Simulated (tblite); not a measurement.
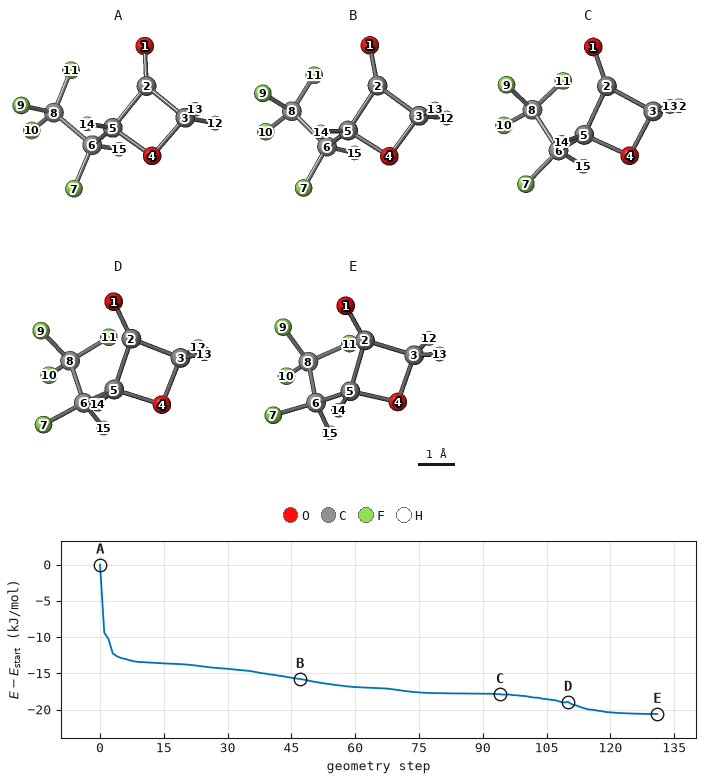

Frames of a relaxation of C5H4F4O2, marked on the history of the run. A ball-and-stick model, seen from a free direction.

All numbers below come from GFN2-xTB geometry optimisation, gas phase in tblite 0.8.0. 

### What happens along the run?

The energy falls by 20.6 kJ/mol in 131 geometry steps. O1 moves most after the best rigid fit: 1.61 Å. Largest moves by element: O 1.61 Å, F 1.41 Å, H 1.35 Å, C 0.71 Å. Near-neighbour distances that change, for instance: C2–C3 1.543 → 1.510 Å, C6–C8 1.505 → 1.538 Å, C8–F10 1.365 → 1.335 Å, O4–C5 1.449 → 1.427 Å. Among the angles between lasting bonds that change: C6–C5–H14 114.6° → 107.6°, C2–C5–C6 116.6° → 120.9°, C5–C6–F7 106.8° → 110.6°. Groups turn about C5–C6 by about 85°. From step 0 to 47: O and F atoms move most (0.41 Å), energy −15.8 kJ/mol. From step 47 to 94: O and F and H atoms move most (0.43 Å), energy −2.11 kJ/mol. From step 94 to 110: O and H atoms move most (0.55 Å), energy −1.05 kJ/mol. From step 110 to 131: F7 moves most (0.32 Å), energy −1.66 kJ/mol.

| step | E − E(0), kJ/mol |
| --- | --- |
| 0 | 0.00 |
| 1 | -9.41 |
| 2 | -10.28 |
| 3 | -12.27 |
| 4 | -12.65 |
| 5 | -12.90 |
| 6 | -13.02 |
| 7 | -13.20 |
| 8 | -13.34 |
| 9 | -13.42 |
| 10 | -13.46 |
| 16 | -13.65 |
| 23 | -13.95 |
| 29 | -14.32 |
| 35 | -14.66 |
| 42 | -15.32 |
| 48 | -15.88 |
| 55 | -16.58 |
| 61 | -16.93 |
| 67 | -17.09 |
| 74 | -17.59 |
| 80 | -17.74 |
| 86 | -17.78 |
| 93 | -17.85 |
| 99 | -18.10 |
| 106 | -18.65 |
| 112 | -19.44 |
| 118 | -20.22 |
| 125 | -20.55 |
| 131 | -20.60 |

The GFN2-xTB geometry optimisation behind this (15 atoms in its input) took 1.5 s on one thread of Arm Neoverse N1, with a peak memory of 0.18 GiB. The host was shared, so the time is rough.
